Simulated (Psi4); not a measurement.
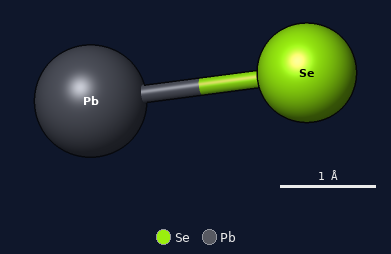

The structure as given in the input (ball-and-stick view, seen at a tilt). Sticks mark near contacts.

# PbSe: excited-state calculation

The run: excited-state calculation of PbSe, SMILES [Se][Pb]. Method and program: TDDFT (B3LYP)/def2-QZVPD, RKS, core potentials def2 (Psi4 1.11).

The geometry comes from this level: PBE0-D4/def2-TZVP.

## Input (pbse.dat)
```python
memory 1600 mb

molecule molecule1 {
  0 1
  Se     0.000000     0.000000    -0.004980
  Pb     0.000000     0.000000     2.397170
  symmetry c1
}

set {
  basis                def2-QZVPD
  puream               true
  scf_type             df
  dft_radial_points    99
  dft_spherical_points 590
  save_jk              true
}

from psi4.driver.procrouting.response.scf_response import tdscf_excitations
result, w = energy('b3lyp', return_wfn=True)
states = tdscf_excitations(w, states=4, tda=False)
print_variables()
```

Launched with:
```bash
psi4 -n 1 pbse.dat pbse.out
```

## The program's output
```
Psi4 1.11 release

   => Loading Basis Set <=

    Name: DEF2-QZVPD
    Role: ORBITAL
    Keyword: BASIS

    !!!  WARNING: ECP capability is in beta. Please check occupations closely.  !!!

         ---------------------------------------------------------
                                   SCF
                              RKS Reference
                        1 Threads,   1525 MiB Core
         ---------------------------------------------------------

  ==> Geometry <==

    Molecular point group: c1
    Full point group: C_inf_v

    Geometry (in Angstrom), charge = 0, multiplicity = 1:

       Center              X                  Y                   Z               Mass
    ------------   -----------------  -----------------  -----------------  -----------------
         SE           0.000000000000     0.000000000000    -1.735335049251    79.916521800000
         PB           0.000000000000     0.000000000000     0.666814950749   207.976652500000

  Running in c1 symmetry.

  Rotational constants: A = ************  B =      0.05060  C =      0.05060 [cm^-1]
  Rotational constants: A = ************  B =   1517.04046  C =   1517.04046 [MHz]
  Nuclear repulsion =  164.779282551530940

  Charge       = 0
  Multiplicity = 1
  Electrons    = 56
  Nalpha       = 28
  Nbeta        = 28

  ==> Algorithm <==

  SCF Algorithm Type is DF.
  DIIS enabled.
  MOM disabled.
  Fractional occupation disabled.
  Guess Type is SAD.
  Energy threshold   = 1.00e-06
  Density threshold  = 1.00e-06
  Integral threshold = 1.00e-12

  ==> Primary Basis <==

  Basis Set: DEF2-QZVPD
    Blend: DEF2-QZVPD
    Number of shells: 52
    Number of basis functions: 172
    Number of Cartesian functions: 212
    Spherical Harmonics?: true
    Max angular momentum: 4

  Core potential: DEF2-QZVPD
    Number of shells: 4
    Number of ECP primitives: 18
    Number of ECP core electrons: 60
    Max angular momentum: 3

  ==> DFT Potential <==

   => LibXC <=

    Version 7.1.2

   => Composite Functional: B3LYP <=

    B3LYP Hyb-GGA Exchange-Correlation Functional

    Deriv               =              1
    GGA                 =           TRUE
    Meta                =          FALSE

    Exchange Hybrid     =           TRUE
    MP2 Hybrid          =          FALSE

   => Exchange Functionals <=

    0.0800   Slater exchange
    0.7200         Becke 88

   => Exact (HF) Exchange <=

    0.2000               HF

   => Correlation Functionals <=

    0.1900   Vosko, Wilk & Nusair (VWN5_RPA)
    0.8100   Lee, Yang & Parr

   => LibXC Density Thresholds  <==

    XC_HYB_GGA_XC_B3LYP:  1.00E-15

   => Molecular Quadrature <=

    Radial Scheme          =       TREUTLER
    Pruning Scheme         =           NONE
    Nuclear Scheme         =       TREUTLER

    Blocking Scheme        =         OCTREE
    BS radius alpha        =              1
    Pruning alpha          =              1
    Radial Points          =             99
    Spherical Points       =            590
    Total Points           =         111714
    Total Blocks           =            994
    Max Points             =            256
    Max Functions          =            172
    Weights Tolerance      =       1.00E-15

   => Loading Basis Set <=

    Name: (DEF2-QZVPD AUX)
    Role: JKFIT
    Keyword: DF_BASIS_SCF

  ==> Integral Setup <==

  DFHelper Memory: AOs need 0.124 GiB; user supplied 0.686 GiB.
  SCF_SUBTYPE=INCORE selected. In-core MEM_DF algorithm will be used.
  Using in-core AOs.

  ==> MemDFJK: Density-Fitted J/K Matrices <==

    J tasked:                   Yes
    K tasked:                   Yes
    wK tasked:                   No
    Memory [MiB]:               702
    Algorithm:                 Core
    Schwarz Cutoff:           1E-12
    Mask sparsity (%):       0.7910
    Fitting Condition:        1E-10

   => Auxiliary Basis Set <=

  Basis Set: (DEF2-QZVPD AUX)
    Blend: DEF2-UNIVERSAL-JKFIT
    Number of shells: 113
    Number of basis functions: 517
    Number of Cartesian functions: 732
    Spherical Harmonics?: true
    Max angular momentum: 6

  Cached 100.0% of DFT collocation blocks in 0.432 [GiB].

  Minimum eigenvalue in the overlap matrix is 1.2400233604E-04.
  Reciprocal condition number of the overlap matrix is 1.9327670305E-05.
    Using symmetric orthogonalization.

  ==> Pre-Iterations <==

  SCF Guess: Superposition of Atomic Densities via on-the-fly atomic UHF (no occupation information).

   -------------------------
    Irrep   Nso     Nmo
   -------------------------
     A        172     172
   -------------------------
    Total     172     172
   -------------------------

  ==> Iterations <==

                           Total Energy        Delta E     RMS |[F,P]|

   @DF-RKS iter SAD: -2590.81907195593431   -2.59082e+03   0.00000e+00
   @DF-RKS iter   1: -2593.32337463228578   -2.50430e+00   1.84401e-02 ADIIS/DIIS
   @DF-RKS iter   2: -2590.41765856069696    2.90572e+00   2.60087e-02 ADIIS/DIIS
   @DF-RKS iter   3: -2594.14554403793363   -3.72789e+00   4.84984e-03 ADIIS/DIIS
   @DF-RKS iter   4: -2593.98503507057012    1.60509e-01   5.49224e-03 ADIIS/DIIS
   @DF-RKS iter   5: -2594.63234899151075   -6.47314e-01   7.47062e-04 ADIIS/DIIS
   @DF-RKS iter   6: -2594.62862307522892    3.72592e-03   8.36001e-04 ADIIS/DIIS
   @DF-RKS iter   7: -2594.64322654573925   -1.46035e-02   1.27736e-04 ADIIS/DIIS
   @DF-RKS iter   8: -2594.64354612943407   -3.19584e-04   3.31183e-05 DIIS
   @DF-RKS iter   9: -2594.64357291481929   -2.67854e-05   5.04881e-06 DIIS
   @DF-RKS iter  10: -2594.64357327228618   -3.57467e-07   1.30480e-06 DIIS
   @DF-RKS iter  11: -2594.64357331449855   -4.22124e-08   2.27702e-07 DIIS
  Energy and wave function converged.

  ==> Post-Iterations <==

   Electrons on quadrature grid:
      Ntotal   =   55.9999989892 ; deviation = -1.011e-06

    Orbital Energies [Eh]
    ---------------------

    Doubly Occupied:

       1A   -453.860315     2A    -58.033189     3A    -52.085430
       4A    -52.085430     5A    -52.085395     6A     -7.780484
       7A     -5.720961     8A     -5.720279     9A     -5.720279
      10A     -5.523079    11A     -3.358117    12A     -3.358117
      13A     -3.350043    14A     -2.074214    15A     -2.073491
      16A     -2.073491    17A     -2.072820    18A     -2.072819
      19A     -0.868614    20A     -0.867456    21A     -0.867456
      22A     -0.860754    23A     -0.860754    24A     -0.648869
      25A     -0.478156    26A     -0.254248    27A     -0.242981
      28A     -0.242981

    Virtual:

      29A     -0.100506    30A     -0.100506    31A     -0.015970
      32A     -0.004970    33A      0.033746    34A      0.033746
      35A      0.037906    36A      0.044934    37A      0.044934
      38A      0.061089    39A      0.061089    40A      0.074539
      41A      0.094074    42A      0.109504    43A      0.109504
      44A      0.118650    45A      0.142489    46A      0.142489
      47A      0.158418    48A      0.173093    49A      0.173093
      50A      0.191961    51A      0.191961    52A      0.235985
      53A      0.235985    54A      0.238096    55A      0.257234
      56A      0.301868    57A      0.301868    58A      0.355193
      59A      0.411079    60A      0.422941    61A      0.422941
      62A      0.429894    63A      0.429894    64A      0.432059
      65A      0.432059    66A      0.453926    67A      0.453926
      68A      0.498603    69A      0.498603    70A      0.537815
      71A      0.596859    72A      0.596859    73A      0.602820
      74A      0.626226    75A      0.626226    76A      0.632834
      77A      0.676170    78A      0.685088    79A      0.685088
      80A      0.861732    81A      0.861732    82A      0.943465
      83A      0.944919    84A      0.944919    85A      1.018687
      86A      1.055060    87A      1.055060    88A      1.124563
      89A      1.124563    90A      1.130445    91A      1.130445
      92A      1.155798    93A      1.155798    94A      1.263739
      95A      1.263739    96A      1.285513    97A      1.433604
      98A      1.444207    99A      1.444208   100A      1.475967
     101A      1.475967   102A      1.488017   103A      1.488017
     104A      1.563093   105A      1.563093   106A      1.599948
     107A      1.606550   108A      1.606550   109A      1.618020
     110A      1.647321   111A      1.647321   112A      1.649289
     113A      1.649289   114A      1.708474   115A      1.708474
     116A      1.730956   117A      1.951247   118A      1.951247
     119A      1.991734   120A      2.278099   121A      2.402986
     122A      2.404330   123A      2.404330   124A      2.410255
     125A      2.410255   126A      2.424074   127A      2.424074
     128A      2.445248   129A      2.445248   130A      2.470479
     131A      2.470479   132A      2.625800   133A      2.636228
     134A      2.636228   135A      2.825920   136A      2.825920
     137A      2.961214   138A      2.961214   139A      3.007969
     140A      3.007969   141A      3.092652   142A      3.367576
     143A      3.367576   144A      3.665418   145A      3.822583
     146A      3.822583   147A      4.246455   148A      4.492638
     149A      4.492640   150A      4.573780   151A      4.573780
     152A      4.905938   153A      6.912145   154A      8.150838
     155A      8.150838   156A      8.175517   157A      8.175518
     158A      8.285982   159A      8.285982   160A      8.490795
     161A     12.884211   162A     12.884211   163A     13.057319
     164A     13.270331   165A     24.803612   166A     34.316508
     167A     34.316508   168A     34.582468   169A     80.170204
     170A     81.262785   171A    278.152132   172A   1600.851920

    Final Occupation by Irrep:
              A
    DOCC [    28 ]
    NA   [    28 ]
    NB   [    28 ]

  @DF-RKS Final Energy: -2594.64357331449855

   => Energetics <=

    Nuclear Repulsion Energy =            164.7792825515309403
    One-Electron Energy =               -4009.9217964870331343
    Two-Electron Energy =                1333.7269793519683390
    DFT Exchange-Correlation Energy =     -83.2280387309646983
    Empirical Dispersion Energy =           0.0000000000000000
    VV10 Nonlocal Energy =                  0.0000000000000000
    Total Energy =                      -2594.6435733144990081

Computation Completed

Properties will be evaluated at   0.000000,   0.000000,   0.000000 [a0]

Properties computed using the SCF density matrix

 Multipole Moments:

 ------------------------------------------------------------------------------------
     Multipole            Electronic (a.u.)      Nuclear  (a.u.)        Total (a.u.)
 ------------------------------------------------------------------------------------

 L = 1.  Multiply by 2.5417464519 to convert [e a0] to [Debye]
 Dipole X            :          0.0000044            0.0000000            0.0000044
 Dipole Y            :          0.0000067            0.0000000            0.0000067
 Dipole Z            :         85.2493359          -83.7743234            1.4750126
 Magnitude           :                                                    1.4750126

 ------------------------------------------------------------------------------------

	total time  =         13 seconds =       0.22 minutes

******************************************************************************************
**********                               WARNING                                **********
**********       The names of excited state variables changed between 1.5       **********
**********     and 1.6. For a quick solution, remove the symmetry specifier     **********
**********   from the variable name. For full details, see 'Notes on Psivars'   **********
**********                        in the documentation.                         **********
******************************************************************************************

         ---------------------------------------------------------
                         TDSCF excitation energies
         ---------------------------------------------------------

  ==> Options <==

     Residual threshold  : 1.0000e-04
     Initial guess       : denominators
     Reference           : RHF
     Solver type         : RPA (Hamiltonian)

  ==> Requested Excitations <==

      4 singlet states with A symmetry

  ==> Seeking the lowest 4 singlet states with A symmetry

                        Generalized Hamiltonian Solver

  ==> Options <==

    Max number of iterations        = 60
    Eigenvector tolerance           = 1.0000e-04
    Max number of expansion vectors = 800

  => Iterations <=
                              Max[D[value]]     Max[|R|]   # vectors
  HamiltonianSolver iter   1:   1.22583e-01  1.61851e-01     16
  HamiltonianSolver iter   2:   4.64443e-03  4.90633e-02     24
  HamiltonianSolver iter   3:   2.82244e-04  1.55705e-02     32
  HamiltonianSolver iter   4:   3.31697e-05  2.49100e-03     40
  HamiltonianSolver iter   5:   9.46544e-07  4.64625e-04     46
  HamiltonianSolver iter   6:   2.84077e-08  9.40968e-05     48      Converged

******************************************************************************************
**********                               WARNING                                **********
**********  Length-gauge rotatory strengths are **NOT** gauge-origin invariant  **********
******************************************************************************************

                                    Excitation Energy         Total Energy        Oscillator Strength             Rotatory Strength
     #   Sym: GS->ES (Trans)        au              eV              au          au (length)    au (velocity)    au (length)    au (velocity)
    ---- -------------------- --------------- --------------- --------------- --------------- --------------- --------------- ---------------
     1        A->A (1 A)       0.09886         2.69021        -2594.54471      0.0000          0.0000          0.0000         -0.0000
     2        A->A (1 A)       0.10773         2.93158        -2594.53584      0.0000          0.0000          0.0000          0.0000
     3        A->A (1 A)       0.10773         2.93158        -2594.53584      0.0000          0.0000         -0.0000         -0.0000
     4        A->A (1 A)       0.11762         3.20066        -2594.52595      0.0073          0.0058          0.0000          0.0000

Contributing excitations and de-excitations
Only contributions with abs(coeff) > 1.00e-01 will be printed:

Excited State    1 (1 A):   0.09886 au   460.87 nm f = 0.0000
  Sums of squares: Xssq =  1.001643e+00; Yssq =  1.642626e-03; Xssq - Yssq =  1.000000e+00
     27a  ->  30a     0.706973 (49.981%)
     28a  ->  29a    -0.706973 (49.981%)

Excited State    2 (1 A):   0.10773 au   422.93 nm f = 0.0000
  Sums of squares: Xssq =  1.000401e+00; Yssq =  4.006582e-04; Xssq - Yssq =  1.000000e+00
     27a  ->  29a    -0.346462 (12.004%)
     27a  ->  30a     0.616099 (37.958%)
     28a  ->  29a     0.616099 (37.958%)
     28a  ->  30a     0.346462 (12.004%)

Excited State    3 (1 A):   0.10773 au   422.93 nm f = 0.0000
  Sums of squares: Xssq =  1.000401e+00; Yssq =  4.006594e-04; Xssq - Yssq =  1.000000e+00
     27a  ->  29a     0.616099 (37.958%)
     27a  ->  30a     0.346462 (12.004%)
     28a  ->  29a     0.346462 (12.004%)
     28a  ->  30a    -0.616099 (37.958%)

Excited State    4 (1 A):   0.11762 au   387.37 nm f = 0.0073
  Sums of squares: Xssq =  1.003287e+00; Yssq =  3.286707e-03; Xssq - Yssq =  1.000000e+00
     26a  ->  30a    -0.999008 (99.802%)

******************************************************************************************
**********                               WARNING                                **********
**********       The names of excited state variables changed between 1.5       **********
**********     and 1.6. For a quick solution, remove the symmetry specifier     **********
**********   from the variable name. For full details, see 'Notes on Psivars'   **********
**********                        in the documentation.                         **********
******************************************************************************************

  Variable Map:
  ----------------------------------------------------------------------------
  "CURRENT ENERGY"              =>   -2594.643573314499
  "CURRENT REFERENCE ENERGY"    =>   -2594.643573314499
  "DD SOLVATION ENERGY"         =>       0.000000000000
  "DFT FUNCTIONAL TOTAL ENERGY" =>   -2594.643573314499
  "DFT TOTAL ENERGY"            =>   -2594.643573314499
  "DFT VV10 ENERGY"             =>       0.000000000000
  "DFT XC ENERGY"               =>     -83.228038730965
  "GRID ELECTRONS ALPHA"        =>      27.999999494583
  "GRID ELECTRONS BETA"         =>      27.999999494583
  "GRID ELECTRONS TOTAL"        =>      55.999998989166
  "NUCLEAR REPULSION ENERGY"    =>     164.779282551531
  "ONE-ELECTRON ENERGY"         =>   -4009.921796487033
  "PCM POLARIZATION ENERGY"     =>       0.000000000000
  "PE ENERGY"                   =>       0.000000000000
  "SCF ITERATION ENERGY"        =>   -2594.643573314499
  "SCF ITERATIONS"              =>      11.000000000000
  "SCF TOTAL ENERGY"            =>   -2594.643573314499
  "TWO-ELECTRON ENERGY"         =>    1333.726979351968
  "XC GRID RADIAL POINTS"       =>      99.000000000000
  "XC GRID SPHERICAL POINTS"    =>     590.000000000000
  "XC GRID TOTAL POINTS"        =>  111714.000000000000

  Array Variable Map:
  ----------------------------------------------------------------------------
  "CURRENT DIPOLE"              =>       0.000004423744 ... 1.475012570548 1 by 3
  "SCF DIPOLE"                  =>       0.000004423744 ... 1.475012570548 1 by 3
  "SCF TOTAL ENERGIES"          =>   -2590.819071955934 ... -2594.643573314499 1 by 12

    Psi4 run time: 0:00:47.09
```

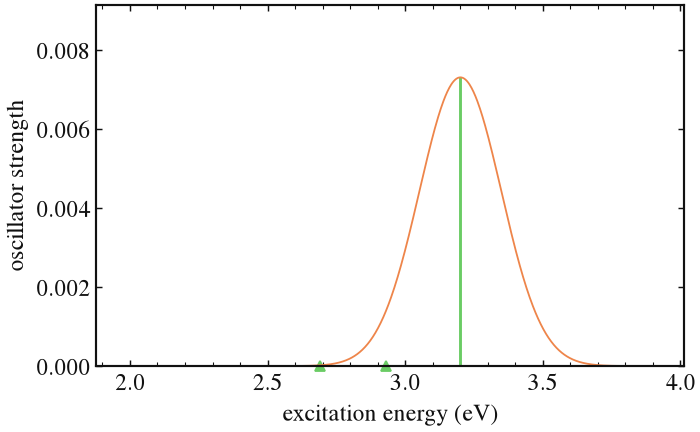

Computed excitations as sticks (degenerate states added up, dark ones marked on the axis), with a Gaussian envelope of 0.35 eV full width at half maximum, scaled to the tallest. Of the 4 states the lowest lies at 2.69 eV (f = 0.000); the strongest line is at 3.20 eV, or 387 nm (f = 0.007).

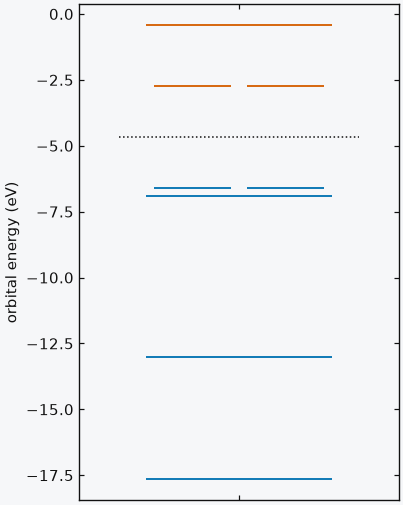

Orbital energies near the frontier; the dotted line parts filled from empty levels, and levels within 0.02 eV of each other stand side by side. Highest filled −6.61 eV, lowest empty −2.73 eV, 3.88 eV apart.

## Key numbers

```csv
quantity,value
outcome,converged
total energy,−2594.643573 hartree
basis functions,172
HOMO,−6.61 eV
LUMO,−2.73 eV
dipole moment,3.75 D
lowest excitation,2.69 eV
hardware,"1 thread of Intel Xeon @ 2.70GHz, 189 GiB of memory available, shared host"
wall time,49 s
peak memory,0.81 GiB
```
